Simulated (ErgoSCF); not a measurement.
**GaH2O (SMILES [OH][GaH]) at UKT1/cc-pVDZ**

Aim: the energy change on altering one bond length of GaH2O at UKT1/cc-pVDZ, from 2 runs. 

The calculation is run with ErgoSCF 3.8.

3 further runs of the same task are left out: 2 that didn't finish, 1 set aside as unsound or not needed.

### 1 The molecule

The species is GaH2O (4 atoms), meant as a doublet with charge 0. As SMILES, `[OH][GaH]`. The shape comes from GFN2-xTB, which is rough for such elements, and wasn't checked as a minimum.

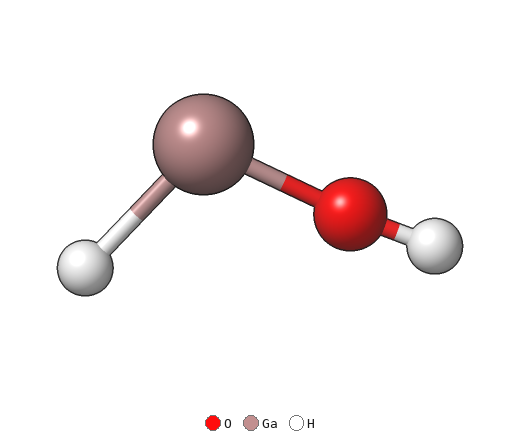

Viewed from a chosen angle; oxygen red, gallium pink, hydrogen white.

### 2 The energy at UKT1/cc-pVDZ

input.ego reads:

```
# GaH2O, KT1
set_nthreads(1)
scf.output_mulliken_pop = 1
basis = "cc-pVDZ"
scf.use_diagonalization = 1
scf.max_number_of_iterations = 150
scf.convergence_threshold = 1e-06
tmpdir = "."
spin_polarization = 1
molecule_inline Angstrom
O       -0.030910      -0.807480       0.304090
Ga       0.753440       0.713680       0.141830
H       -0.402600      -1.673580       0.437400
H       -0.319930       1.767380      -0.883320
EOF
run "KT1"
```

On the command line:

```bash
$ ergo < input.ego
```

Standard output:

```text
[...]
INDF Weighted mixed functional:
[...]
INSC Energy   1 =      -1075.06051402981
[...]
INDE E_LUMO =         -0.13812256795
[...]
INSC Energy  22 =      -2006.32363338931  ( diff     -0.000000000029559 )
[...]
RESC CONVERGED after  22 iterations.
RESC FINAL ENERGY:      -2006.32363338931
RESC FINAL <S2> =          0.75447354579
[...]
INSC SCF: dipole_moment_x [atomic units] =      -0.01132246
INSC SCF: dipole_moment_y [atomic units] =      -0.41101292
INSC SCF: dipole_moment_z [atomic units] =       0.15605835
[...]
```

It took 24 s on 1 thread of Arm Neoverse V2, shared host.

### 3 The distorted shape

input.ego reads:

```
# single point, GaH2O
set_nthreads("env")
molecule_inline Angstrom
O     -0.012311    -0.764141     0.297419
Ga     0.772039     0.757019     0.135159
H     -0.402600    -1.673580     0.437400
H     -0.301331     1.810719    -0.889991
EOF
basis = "cc-pVDZ"
scf.convergence_threshold = 1e-06
spin_polarization = 1
scf.max_number_of_iterations = 150
tmpdir = "."
scf.output_mulliken_pop = 1
scf.use_diagonalization = 1
run "KT1"
```

On the command line:

```bash
$ ergo < input.ego
```

Standard output:

```text
[...]
INDF Weighted mixed functional:
[...]
INSC Energy   1 =      -1074.83248826666
[...]
INDE E_LUMO =         -0.13790333017
[...]
INSC Energy  39 =      -2006.32295344126  ( diff     -0.000000000009095 )
[...]
RESC CONVERGED after  39 iterations.
RESC FINAL ENERGY:      -2006.32295344126
RESC FINAL <S2> =          0.75450155160
[...]
INSC SCF: dipole_moment_x [atomic units] =      -0.02022390
INSC SCF: dipole_moment_y [atomic units] =      -0.42793560
INSC SCF: dipole_moment_z [atomic units] =       0.15772580
[...]
```

Run time: 42 s. Hardware: 1 thread of Arm Neoverse V2, shared host.

### 4 Outcome

At UKT1/cc-pVDZ:

```
                                                         quantity           value
                                        first shape: total energy  -2006.32363 Eh
                                       first shape: dipole moment          1.12 D
                                                first shape: ⟨S²⟩           0.754
                                    distorted shape: total energy  -2006.32295 Eh
                                   distorted shape: dipole moment          1.16 D
                                            distorted shape: ⟨S²⟩           0.755
energy change with the O1–H3 bond stretched from 0.952 to 0.999 Å        0.019 eV
```

With the O1–H3 bond stretched from 0.952 to 0.999 Å the energy rises by 0.02 eV (1.8 kJ/mol). The first shape isn't relaxed at this level, so the change isn't measured from a minimum. Mulliken charges (first shape) run from -0.32 on O1 to +0.26 on Ga2.
